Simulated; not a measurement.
Run report: C₂BN₂, geometry relaxation

C₂BN₂, multiplicity 2, computed with wB97X-V/def2-SVP, UKS.

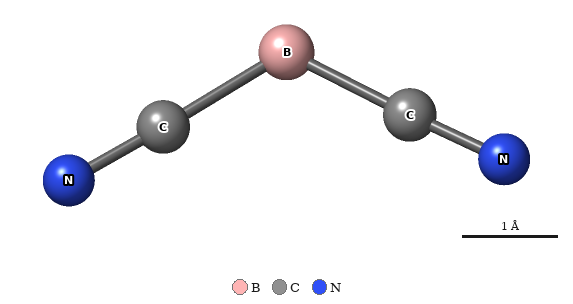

Fig. 1: The structure as given in the input (ball-and-stick view, seen at a tilt). Bond lengths as drawn: B–C 1.53 Å and C–N 1.15 Å.

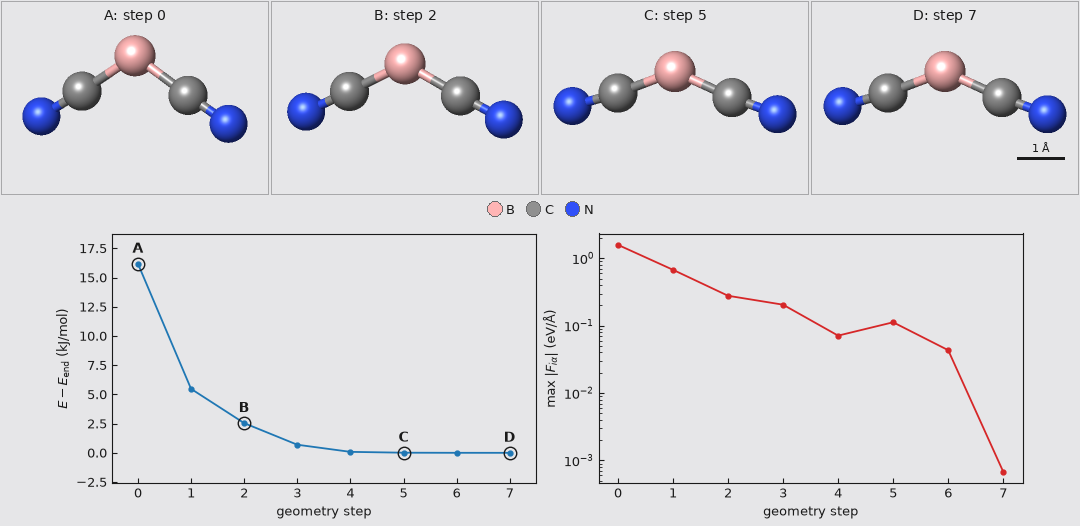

Fig. 2: Frames of the relaxation (ball-and-stick view, seen at a tilt) above the curves, on which the letters mark them (the first geometry is step 0 here and step 1 in the log).

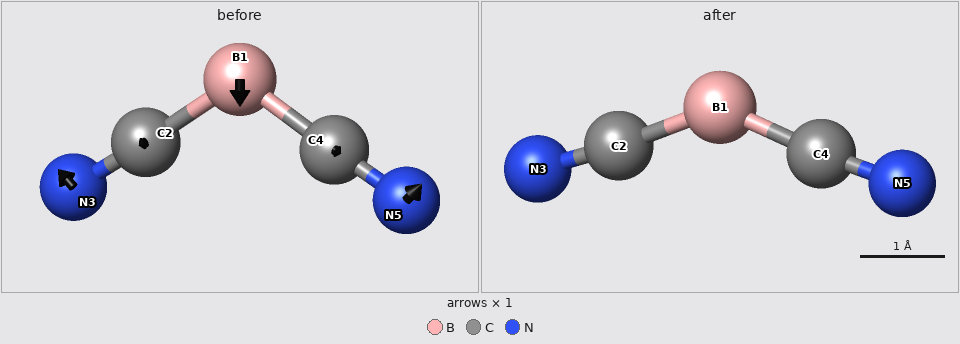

Fig. 3: Before (left) and after (right) the relaxation, at one scale (ball-and-stick view, seen at a tilt). The black arrows give the displacements, at true length. After 7 geometry steps the energy has fallen by 16.2 kJ/mol. Largest force component: 1.6 eV/Å at the start, 0.00068 eV/Å at the end. B1 moves most after the best rigid fit: 0.34 Å. Largest moves by element: B 0.34 Å, N 0.30 Å, C 0.11 Å. Among the contacts that change: B1–C2 1.532 → 1.492 Å, C2–N3 1.152 → 1.165 Å. Among the angles that change: C2–B1–C4 116.9° → 140.1°, B1–C2–N3 178.2° → 175.9°. (Atoms are counted from 1 in the order of the input.)

These pictures come from the run below.

Input
```yaml
crystal:
  periodic: [false, false, false]
  atoms:
    - {symbol: B, position_ang: [0.161500, 0.158400, -0.251000]}
    - {symbol: C, position_ang: [0.828000, -0.599000, -1.404100]}
    - {symbol: N, position_ang: [1.327400, -1.198500, -2.252300]}
    - {symbol: C, position_ang: [0.022200, 1.676300, -0.406500]}
    - {symbol: "N", position_ang: [-0.094800, 2.819700, -0.490600]}
basis:
  gaussian: {orbitals: def2-SVP}
magnetization: {spin_polarized: true, initial_magnetization: 1}
hamiltonian: {xc: {name: wB97X-V}}
relax: {}
```

Launch command:
```bash
dft run molecule.yaml --threads 1 --pin off --max-ram 3480MiB --events-out events.jsonl --progress --plain --runs-dir runs
```

Output
```
The last accepted step is kept in runs//last_step.txt (removed where the run ends without a failure and the disk answers)
Functional definition: wB97X-V
  name "wB97X-V"
  parameter omega = 0.3/bohr
  parameter cx = 0.167
  parameter cx1 = 0.603
  parameter cx2 = 1.194
  parameter css0 = 0.556
  parameter css1 = -0.257
  parameter cos0 = 1.219
  parameter cos1 = -1.850
  parameter b = 6.0
  parameter c = 0.01
  exchange = spin_sum(e_x_unif_sr(omega)*poly(b97_u_x, 1 - cx, cx1, cx2)) + cx*exact_x_sr(omega) + exact_x_lr(omega)
  correlation = spin_sum(e_c_pw_same_spin*poly(b97_u_same, css0, css1))
      + integral(e_c_pw_opposite_spin*poly(b97_u_opposite, cos0, cos1)) + vv10(b, c)
815 factors; integrals over basis functions are off by at most 4.0e-4 eV
198 factors; integrals over basis functions are off by at most 2.2e-6 eV
mean field evaluation 1: about -5714.8881 eV, gradient 3.2e1 eV
mean field evaluation 2: about -5709.7556 eV, gradient 4.9e1 eV
mean field evaluation 4: about -5720.3321 eV, gradient 1.8e0 eV
mean field evaluation 8: about -5720.4221 eV, gradient 1.2e-1 eV
mean field evaluation 16: about -5720.4225 eV, gradient 7.7e-4 eV
mean field -5720.42248733 eV, -210.2216489679 hartree, gradient 1.0e-5 eV, S^2 0.757859; 2 other end points of the search recorded, 0 dependent functions left out
the calculation of the forces begins
reference -5720.42248703 eV, -210.2216489569 hartree; 16, 15 occupied and 54, 55 virtual orbitals, 815 factors
relax step   1: F+E_penalty+E_count = -5720.42248733 eV  Δ(F+E_penalty+E_count) = +0.000e0 eV  max|allowed force component| = 1.583e0 eV/Å  Δτ_max = 0.0000 Å  (74 SCF iters, accepted)
these checks for a lower state are left out or cut short: starts, cluster_reference, orbital_swaps, neighbouring_geometries, increment
815 factors; integrals over basis functions are off by at most 4.1e-4 eV
198 factors; integrals over basis functions are off by at most 2.4e-6 eV
mean field evaluation 32: about -5720.5310 eV, gradient 3.6e-1 eV
mean field -5720.53345611 eV, -210.2257269951 hartree, gradient 2.3e-5 eV, S^2 0.761158; 0 other end points of the search recorded, 0 dependent functions left out
the calculation of the forces begins
reference -5720.53345574 eV, -210.2257269818 hartree; 16, 15 occupied and 54, 55 virtual orbitals, 815 factors
relax step   2: F+E_penalty+E_count = -5720.53345611 eV  Δ(F+E_penalty+E_count) = -1.110e-1 eV  max|allowed force component| = 6.749e-1 eV/Å  Δτ_max = 0.1405 Å  (44 SCF iters, accepted)
these checks for a lower state are left out or cut short: starts, cluster_reference, orbital_swaps, neighbouring_geometries, increment
815 factors; integrals over basis functions are off by at most 4.0e-4 eV
198 factors; integrals over basis functions are off by at most 2.4e-6 eV
mean field -5720.56384952 eV, -210.2268439325 hartree, gradient 2.1e-5 eV, S^2 0.762614; 0 other end points of the search recorded, 0 dependent functions left out
the calculation of the forces begins
reference -5720.56384914 eV, -210.2268439186 hartree; 16, 15 occupied and 54, 55 virtual orbitals, 815 factors
relax step   3: F+E_penalty+E_count = -5720.56384952 eV  Δ(F+E_penalty+E_count) = -3.039e-2 eV  max|allowed force component| = 2.779e-1 eV/Å  Δτ_max = 0.0438 Å  (49 SCF iters, accepted)
these checks for a lower state are left out or cut short: starts, cluster_reference, orbital_swaps, neighbouring_geometries, increment
815 factors; integrals over basis functions are off by at most 3.9e-4 eV
198 factors; integrals over basis functions are off by at most 2.4e-6 eV
mean field -5720.58301029 eV, -210.2275480776 hartree, gradient 2.2e-5 eV, S^2 0.764721; 0 other end points of the search recorded, 0 dependent functions left out
the calculation of the forces begins
reference -5720.58300987 eV, -210.2275480623 hartree; 16, 15 occupied and 54, 55 virtual orbitals, 815 factors
relax step   4: F+E_penalty+E_count = -5720.58301029 eV  Δ(F+E_penalty+E_count) = -1.916e-2 eV  max|allowed force component| = 2.048e-1 eV/Å  Δτ_max = 0.0835 Å  (49 SCF iters, accepted)
these checks for a lower state are left out or cut short: starts, cluster_reference, orbital_swaps, neighbouring_geometries, increment
815 factors; integrals over basis functions are off by at most 3.8e-4 eV
198 factors; integrals over basis functions are off by at most 2.3e-6 eV
mean field -5720.58933989 eV, -210.2277806864 hartree, gradient 1.3e-5 eV, S^2 0.765654; 0 other end points of the search recorded, 0 dependent functions left out
the calculation of the forces begins
reference -5720.58933946 eV, -210.2277806703 hartree; 16, 15 occupied and 54, 55 virtual orbitals, 815 factors
relax step   5: F+E_penalty+E_count = -5720.58933989 eV  Δ(F+E_penalty+E_count) = -6.330e-3 eV  max|allowed force component| = 7.118e-2 eV/Å  Δτ_max = 0.0585 Å  (51 SCF iters, accepted)
these checks for a lower state are left out or cut short: starts, cluster_reference, orbital_swaps, neighbouring_geometries, increment
815 factors; integrals over basis functions are off by at most 3.7e-4 eV
198 factors; integrals over basis functions are off by at most 2.3e-6 eV
mean field evaluation 64: about -5720.5901 eV, gradient 1.9e-5 eV
mean field -5720.59008851 eV, -210.2278081975 hartree, gradient 1.9e-5 eV, S^2 0.766073; 0 other end points of the search recorded, 0 dependent functions left out
the calculation of the forces begins
reference -5720.59008806 eV, -210.2278081810 hartree; 16, 15 occupied and 54, 55 virtual orbitals, 815 factors
relax step   6: F+E_penalty+E_count = -5720.59008851 eV  Δ(F+E_penalty+E_count) = -7.486e-4 eV  max|allowed force component| = 1.123e-1 eV/Å  Δτ_max = 0.0266 Å  (48 SCF iters, accepted)
these checks for a lower state are left out or cut short: starts, cluster_reference, orbital_swaps, neighbouring_geometries, increment
815 factors; integrals over basis functions are off by at most 3.7e-4 eV
198 factors; integrals over basis functions are off by at most 2.3e-6 eV
mean field -5720.59018414 eV, -210.2278117119 hartree, gradient 2.4e-5 eV, S^2 0.766330; 0 other end points of the search recorded, 0 dependent functions left out
the calculation of the forces begins
reference -5720.59018369 eV, -210.2278116954 hartree; 16, 15 occupied and 54, 55 virtual orbitals, 815 factors
relax step   7: F+E_penalty+E_count = -5720.59018414 eV  Δ(F+E_penalty+E_count) = -9.563e-5 eV  max|allowed force component| = 4.330e-2 eV/Å  Δτ_max = 0.0016 Å  (41 SCF iters, accepted)
these checks for a lower state are left out or cut short: starts, cluster_reference, orbital_swaps, neighbouring_geometries, increment
815 factors; integrals over basis functions are off by at most 3.7e-4 eV
198 factors; integrals over basis functions are off by at most 2.3e-6 eV
mean field -5720.59020214 eV, -210.2278123732 hartree, gradient 2.5e-5 eV, S^2 0.766214; 0 other end points of the search recorded, 0 dependent functions left out
the calculation of the forces begins
reference -5720.59020169 eV, -210.2278123567 hartree; 16, 15 occupied and 54, 55 virtual orbitals, 815 factors
relax step   8: F+E_penalty+E_count = -5720.59020214 eV  Δ(F+E_penalty+E_count) = -1.800e-5 eV  max|allowed force component| = 6.798e-4 eV/Å  Δτ_max = 0.0021 Å  (39 SCF iters, accepted)
815 factors; integrals over basis functions are off by at most 3.7e-4 eV
198 factors; integrals over basis functions are off by at most 2.3e-6 eV
mean field evaluation 96: about -5720.5902 eV, gradient 4.0e-4 eV
mean field -5720.59020214 eV, -210.2278123732 hartree, gradient 2.5e-5 eV, S^2 0.766214; 3 other end points of the search recorded, 0 dependent functions left out
the calculation of the forces begins
reference -5720.59020169 eV, -210.2278123567 hartree; 16, 15 occupied and 54, 55 virtual orbitals, 815 factors
Total energy: -5720.59020169 eV, -210.2278123567 hartree
Atom 0 at     0.271914     0.317716    -0.525195 Å, force    -0.000188    -0.000251     0.000400 eV/Å
Atom 1 at     0.873029    -0.663124    -1.475847 Å, force    -0.000052     0.000383     0.000057 eV/Å
Atom 2 at     1.324268    -1.488587    -2.163813 Å, force     0.000254    -0.000563    -0.000390 eV/Å
Atom 3 at     0.007664     1.781486    -0.404053 Å, force     0.000173    -0.000249    -0.000220 eV/Å
Atom 4 at    -0.232575     2.909409    -0.235591 Å, force    -0.000186     0.000680     0.000154 eV/Å
Dipole moment:    -0.068546    -0.098260     0.168774 e Å
```

Trajectory as extended XYZ (Å, eV, eV/Å), 8 frames, from step=1 to step=8
```
5
Properties=species:S:1:pos:R:3:forces:R:3 step=1 energy=-5720.42249
B     0.1615    0.1584   -0.2510    0.4226   0.6161  -1.0619
C     0.8280   -0.5990   -1.4041   -0.7686   0.3259   1.4935
N     1.3274   -1.1985   -2.2523    0.5640  -0.6537  -0.9712
C     0.0222    1.6763   -0.4065   -0.0937  -1.5829   0.6599
N    -0.0948    2.8197   -0.4906   -0.1243   1.2945  -0.1202
5
Properties=species:S:1:pos:R:3:forces:R:3 step=2 energy=-5720.53346
B     0.2039    0.2194   -0.3558    0.2681   0.3913  -0.6749
C     0.8501   -0.6515   -1.4340   -0.0523  -0.0312   0.1284
N     1.3412   -1.3378   -2.2407   -0.2370   0.2732   0.4010
C     0.0049    1.7352   -0.3876   -0.0272  -0.0964   0.0990
N    -0.1558    2.8916   -0.3864    0.0485  -0.5369   0.0465
5
Properties=species:S:1:pos:R:3:forces:R:3 step=3 energy=-5720.56385
B     0.2182    0.2401   -0.3916    0.1099   0.1609  -0.2779
C     0.8501   -0.6490   -1.4342    0.0107  -0.0653   0.0032
N     1.3355   -1.3549   -2.2245   -0.0967   0.0720   0.1741
C     0.0063    1.7341   -0.3893   -0.0248   0.0379   0.0481
N    -0.1659    2.8866   -0.3649    0.0009  -0.2056   0.0526
5
Properties=species:S:1:pos:R:3:forces:R:3 step=4 energy=-5720.58301
B     0.2456    0.2797   -0.4598    0.0219   0.0323  -0.0561
C     0.8605   -0.6628   -1.4507    0.0590  -0.0250  -0.1114
N     1.3328   -1.4213   -2.2003   -0.0944   0.0779   0.1697
C     0.0036    1.7578   -0.3895    0.0082   0.1196  -0.0482
N    -0.1981    2.9034   -0.3042    0.0054  -0.2048   0.0460
5
Properties=species:S:1:pos:R:3:forces:R:3 step=5 energy=-5720.58934
B     0.2636    0.3058   -0.5047    0.0125   0.0182  -0.0312
C     0.8700   -0.6565   -1.4717    0.0101  -0.0712   0.0000
N     1.3248   -1.4707   -2.1701    0.0047   0.0026  -0.0105
C     0.0098    1.7737   -0.4063   -0.0300   0.0422   0.0497
N    -0.2240    2.9046   -0.2518    0.0027   0.0082  -0.0081
5
Properties=species:S:1:pos:R:3:forces:R:3 step=6 energy=-5720.59009
B     0.2724    0.3184   -0.5264    0.0054   0.0077  -0.0135
C     0.8737   -0.6644   -1.4769   -0.0444   0.0859   0.0665
N     1.3244   -1.4905   -2.1634    0.0287  -0.0530  -0.0437
C     0.0073    1.7832   -0.4038    0.0258  -0.1123  -0.0204
N    -0.2334    2.9102   -0.2340   -0.0155   0.0717   0.0111
5
Properties=species:S:1:pos:R:3:forces:R:3 step=7 energy=-5720.59018
B     0.2726    0.3187   -0.5269   -0.0027  -0.0039   0.0068
C     0.8731   -0.6632   -1.4760    0.0176  -0.0305  -0.0273
N     1.3241   -1.4899   -2.1632   -0.0134   0.0246   0.0205
C     0.0077    1.7817   -0.4041   -0.0086   0.0433   0.0051
N    -0.2333    2.9096   -0.2343    0.0071  -0.0335  -0.0050
5
Properties=species:S:1:pos:R:3:forces:R:3 step=8 energy=-5720.59020
B     0.2719    0.3177   -0.5252   -0.0002  -0.0003   0.0004
C     0.8730   -0.6631   -1.4758   -0.0001   0.0004   0.0001
N     1.3243   -1.4886   -2.1638    0.0003  -0.0006  -0.0004
C     0.0077    1.7815   -0.4041    0.0002  -0.0002  -0.0002
N    -0.2326    2.9094   -0.2356   -0.0002   0.0007   0.0002
```

Results in brief

```tsv
quantity	value
outcome	converged
total energy	−210.227812 hartree
basis functions	70
largest force	0.001 eV/Å
⟨S²⟩	0.766
SCF solution under orbital rotations	stable
dipole moment	0.99 D
hardware	1 thread of Arm Neoverse N1, 24 GiB of memory available, shared host
wall time	2.6 min
peak memory	0.24 GiB
```
